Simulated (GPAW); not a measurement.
# Run report: MoH4, property calculation

The run: property calculation of MoH4, multiplicity 3. Method and program: PBE/real-space grid, UKS, scalar-relativistic datasets (GPAW 26.7.0).

The geometry comes from this level: GFN2-xTB.

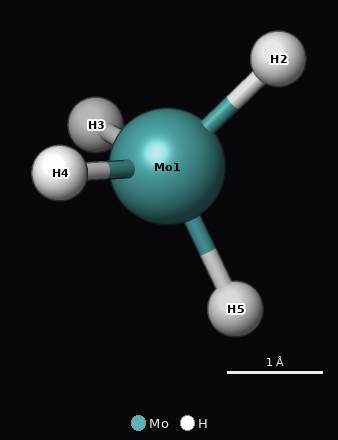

*The input geometry (ball-and-stick view, seen at a tilt; atoms are numbered from 1 in the order of the input). Sticks mark near contacts.*

**The input (sp.py)**
```python
import numpy as np
from ase.io import read
from ase.units import Debye
from gpaw import GPAW

molecule = read('molecule.xyz')
molecule.center(vacuum=4.5)
molecule.set_initial_magnetic_moments([2.0, 0.0, 0.0, 0.0, 0.0])

calc = GPAW(mode='fd',
            h=0.18,
            xc='PBE',
            occupations={'name': 'fermi-dirac', 'width': 0.01, 'fixmagmom': True},
            maxiter=150,
            symmetry='off',
            txt='-')
molecule.calc = calc

energy = molecule.get_potential_energy()
print(f'Energy = {energy:.5f} eV')
forces = molecule.get_forces()
print('Forces (eV/Ang)')
for symbol, f in zip(molecule.symbols, forces):
    print(f'{symbol:2} {f[0]:9.4f} {f[1]:9.4f} {f[2]:9.4f}')
dipole = molecule.get_dipole_moment() / Debye
print(f'Dipole = {np.linalg.norm(dipole):.3f} D')
print('Moments:', molecule.get_magnetic_moments().round(3))
```

**File molecule.xyz**
```
5

Mo     0.000960    -0.000350    -0.000090
H      0.009240    -0.016810     1.672470
H      1.574600     0.011040    -0.567810
H     -0.795790     1.368600    -0.538000
H     -0.789010    -1.362480    -0.566580
```

Hardware: 1 thread of Arm Neoverse V2, 24 GiB of memory available, shared host.

Run as:
```bash
python sp.py > sp.log
```

**Output**
```
__  _  _
 | _ |_)|_||  |
 |__||  | ||/\| - 26.7.0

units:  Angstrom and eV
cores:  1
OpenMP: False

Versions:
  Python: 3.12.14
  ASE:    3.29.0
  Numpy:  2.5.5
  Scipy:  1.18.1
  Libxc:  7.0.0

        _gpaw.cpython-312-aarch64-linux-gnu.so

Input parameters:
  mode=FD(),
  h=0.18,
  maxiter=150,
  occupations=Occupations(name='fermi-dirac', width=0.01, fixmagmom=True),
  symmetry=Symmetry(point_group=False, time_reversal=False),
  xc=XC(name='PBE')

Diagonalizing LCAO Hamiltonian
Converting LCAO to fd mode
        .---------------------------.
       /|                           |
      / |                           |
     /  |                           |
    /   |                           |
   /    |                           |
  /     |                           |
 *      |                           |
 |      |                           |
 |      |         H                 |
 |      |                           |
 |      |       H Mo                |
 |      |            H              |
 |      |      H                    |
 |      .---------------------------.
 |     /                           /
 |    /                           /
 |   /                           /
 |  /                           /
 | /                           /
 |/                           /
 *---------------------------*

Atoms  # Å, Bohr magnetons
|   | symbol |        x |        y |        z |    initial magnetic moments |
|---|--------|----------|----------|----------|-----------------------------|
| 0 |     Mo | 5.296750 | 5.862130 | 5.067720 | ( 0.0000,  0.0000,  2.0000) |
| 1 |      H | 5.305030 | 5.845670 | 6.740280 | ( 0.0000,  0.0000,  0.0000) |
| 2 |      H | 6.870390 | 5.873520 | 4.500000 | ( 0.0000,  0.0000,  0.0000) |
| 3 |      H | 4.500000 | 7.231080 | 4.529810 | ( 0.0000,  0.0000,  0.0000) |
| 4 |      H | 4.506780 | 4.500000 | 4.501230 | ( 0.0000,  0.0000,  0.0000) |

Unit cell  # Å
| periodic |         x |         y |         z |   lengths |    angles |
|----------|-----------|-----------|-----------|-----------|-----------|
|       no | 11.370390 |  0.000000 |  0.000000 | 11.370390 | 90.000000 |
|       no |  0.000000 | 11.731080 |  0.000000 | 11.731080 | 90.000000 |
|       no |  0.000000 |  0.000000 | 11.240280 | 11.240280 | 90.000000 |

Number of symmetries: 1
Symmetry operations  # r_c * U_cc + t_c -> r_c
|   | kind |            matrix            |
|---|------|------------------------------|
| 0 |  E   |  1, 0, 0,  0, 1, 0,  0, 0, 1 |

BZ-sampling:
  Number of BZ points: 1
  Number of IBZ points: 1

  Monkhorst-Pack size: [1, 1, 1]
  Monkhorst-Pack shift: [0, 0, 0]

K-points  # in reciprocal-cell coordinates
|   |                                coordinates |     weight |
|---|--------------------------------------------|------------|
| 0 | (  0.00000000,   0.00000000,   0.00000000) | 1.00000000 |

Uniform wave function grid shape: (np.int64(63), np.int64(63), np.int64(63))
Spin-components: 2 (collinear spins)
Bands:           16
Projectors:      18
Spin-degeneracy: 1
Datatype:        float64

  Storage: CPU
  Wave functions: 64_012_032 bytes (64_012_032 per core)

Parallelization:
  kpt:    1
  domain: 1
  band:   1

Density:
  Valence electrons: 18.0
  Components: 2
  Grid points: [64 64 64]
  Charge: 0.0  # |e|

Potential:
  Grid points: [64 64 64]

species:
  Mo:
    name:    Molybdenum
    Z:       42.0
    valence: 14
    core:    28
    charge:  0.0  # [|e|]
    file:    Mo.PBE.gz
    compensation charges:
      type: gauss
      rc: 0.38  # [Å]
      lmax: 2
    cutoffs:
      filter: 2.16  # [Å]
      core: 1.42  # [Å]
    projectors
    | kind |    occ | energy [eV] | rcut [Å] |
    |------|--------|-------------|----------|
    |   4s |  2.000 |     -64.307 |    1.238 |
    |   5s |  1.000 |      -4.084 |    1.238 |
    |   4p |  6.000 |     -38.491 |    1.296 |
    |   5p |  0.000 |      -1.044 |    1.296 |
    |   4d |  5.000 |      -3.754 |    1.296 |
    |    d |        |      23.458 |    1.296 |

    Using partial waves for Mo as LCAO basis

  H:
    name:    Hydrogen
    Z:       1.0
    valence: 1
    core:    0
    charge:  0.0  # [|e|]
    file:    H.PBE.gz
    compensation charges:
      type: gauss
      rc: 0.15  # [Å]
      lmax: 2
    cutoffs:
      filter: 0.85  # [Å]
      core: 0.53  # [Å]
    projectors
    | kind |    occ | energy [eV] | rcut [Å] |
    |------|--------|-------------|----------|
    |   1s |  1.000 |      -6.494 |    0.476 |
    |    s |        |      20.717 |    0.476 |
    |    p |        |       0.000 |    0.476 |

    Using partial waves for H as LCAO basis

Reference energy: -110184.033280  # eV

eigensolver:
  PPCG
  Converge bands: occupied
  niter=2

density mixing:
  MSR1-Mixer
  Pratt-step length: 0.05
  Maximum mixing coefficient: 0.75
  Old densities: 10
  SVD Regularization: 0.005
  Good broyden scale: 1.0
  Trust region scale: 1.0
  Backstep threshold: 4.0
  History deletion threshold: 6.0
  Fourier metric: weight=20.0, sigma=0.015

occupation numbers:
  Fixed magnetic moment: 2.000
  Fermi-Dirac:
    width: 0.0100  # eV

FastPoissonSolver using
    Stencil: 6*3+1=19 point O(h^6) finite-difference Laplacian
    FFT axes: []
    FST axes: [np.int64(0), np.int64(1), np.int64(2)]

xc functional:
  name: PBE with 2 nearest neighbor stencil
interpolation: tri-quintic # 5. degree polynomial

Initialization done in: 1.894 s

convergence criteria:
- Maximum [total energy] change in last 3 cyles: 0.0005 eV / valence electron
- Maximum integral of absolute [dens]ity change: 0.0001 electrons / valence electron
- Maximum integral of absolute [eigenst]ate change: 4e-08 eV^2 / valence electron
maximum number of iterations: 150

SCF iterations
|iter     |     time |      energy | eigst |  dens |  magmom |
|---------|----------|-------------|-------|-------|---------|
|iter:   1| 00:00:03 |  -20.956941 | +0.91 |       |  +1.9894|
|iter:   2| 00:00:05 |  -20.863457 | -0.34 | -0.64 |  +1.9899|
|iter:   3| 00:00:07 |  -19.853077 | -0.09 | -0.67 |  +1.9971|
|iter:   4| 00:00:09 |  -19.906725 | -0.65 | -1.29 |  +1.9991|
|iter:   5| 00:00:11 |  -19.891551 | -1.47 | -1.59 |  +1.9992|
|iter:   6| 00:00:13 |  -19.901789 | -2.03 | -1.81 |  +2.0000|
|iter:   7| 00:00:16 |  -19.901718 | -2.96 | -2.58 |  +2.0000|
|iter:   8| 00:00:18 |  -19.901759c| -3.77 | -3.00 |  +2.0000|
|iter:   9| 00:00:20 |  -19.901778c| -4.12 | -3.23 |  +2.0000|
|iter:  10| 00:00:22 |  -19.901782c| -4.91 | -3.60 |  +2.0000|
|iter:  11| 00:00:24 |  -19.901782c| -5.33 | -3.97 |  +2.0000|
|iter:  12| 00:00:26 |  -19.901783c| -6.30 | -4.59c|  +2.0000|
|iter:  13| 00:00:29 |  -19.901783c| -7.10 | -4.92c|  +2.0000|
|iter:  14| 00:00:30 |  -19.901783c| -7.54c| -5.56c|  +2.0000|

Converged in 14 steps
SCF loop duration: 28.346 s (2.025 s/step)
Energy contributions relative to reference atoms: (reference = -110184.033280)

Energy contributions:
  Kinetic:           1.892437
  Coulomb:          -7.680710
  Zero:             -0.436008
  External:          0.000000
  Xc:              -13.677502
  Entropy:          -0.000000
  Spinorbit:         0.000000
  ----------------------------
  Free energy:     -19.901783
  Extrapolated:    -19.901783

dipole moment: (0.000833, -0.000333, -0.000601)  # |e|*Ang

Total magnetic moment: (0.000000, 0.000000, 2.000000)

Local magnetic moments
|        x |        y |         z |
|----------|----------|-----------|
| 0.000000 | 0.000000 |  1.761577 |  # Mo   0
| 0.000000 | 0.000000 | -0.018204 |  # H    1
| 0.000000 | 0.000000 | -0.018217 |  # H    2
| 0.000000 | 0.000000 | -0.018212 |  # H    3
| 0.000000 | 0.000000 | -0.018230 |  # H    4

Fermi levels: -5.251, -6.576
Eigenvalues  # (at kpt = [0.000, 0.000, 0.000])
| band index |      eig [eV] | occ [0-1] |      eig [eV] | occ [0-1] |
|------------|---------------|-----------|---------------|-----------|
|          0 |       -65.993 |     1.000 |       -64.801 |     1.000 |
|          1 |       -40.237 |     1.000 |       -38.904 |     1.000 |
|          2 |       -40.236 |     1.000 |       -38.903 |     1.000 |
|          3 |       -40.236 |     1.000 |       -38.902 |     1.000 |
|          4 |        -8.554 |     1.000 |        -8.295 |     1.000 |
|          5 |        -8.079 |     1.000 |        -7.794 |     1.000 |
|          6 |        -8.077 |     1.000 |        -7.792 |     1.000 |
|          7 |        -8.075 |     1.000 |        -7.790 |     1.000 |
|          8 |        -5.629 |     1.000 |        -3.529 |     0.000 |
|          9 |        -5.628 |     1.000 |        -3.528 |     0.000 |
|         10 |        -3.007 |     0.000 |        -2.481 |     0.000 |
|         11 |        -3.004 |     0.000 |        -2.479 |     0.000 |
|         12 |        -3.001 |     0.000 |        -2.476 |     0.000 |
|         13 |         0.534 |     0.000 |         0.580 |     0.000 |
|         14 |         1.176 |     0.000 |         1.272 |     0.000 |
|         15 |         1.413 |     0.000 |         1.517 |     0.000 |

Gap: 2.100 eV
Transition (v -> c):
  (s=0, k=0, n=9, [0.00, 0.00, 0.00]) -> (s=1, k=0, n=8, [0.00, 0.00, 0.00])
No difference between direct/indirect transitions
vacuum-level: 0.000  # V
Energy = -19.90178 eV

Forces  # eV/Ang
|        x |        y |        z |
|----------|----------|----------|
| -0.00338 | -0.00610 | -0.00889 |  # Mo   0
|  0.00207 | -0.00533 |  0.27940 |  # H    1
|  0.25927 |  0.00197 | -0.09065 |  # H    2
| -0.13545 |  0.22386 | -0.09398 |  # H    3
| -0.12570 | -0.21708 | -0.08818 |  # H    4

Force computation time: 0.101  # s
Forces (eV/Ang)
Mo   -0.0034   -0.0061   -0.0089
H     0.0021   -0.0053    0.2794
H     0.2593    0.0020   -0.0906
H    -0.1355    0.2239   -0.0940
H    -0.1257   -0.2171   -0.0882
Dipole = 0.005 D
Moments: [ 1.762 -0.018 -0.018 -0.018 -0.018]
```

**Summary**

- outcome: converged
- energy relative to the program's reference atoms: −19.9018 eV
- largest force: 0.279 eV/Å
- dipole moment: 0.01 D
- wall time: 31 s
- peak memory: 0.89 GiB
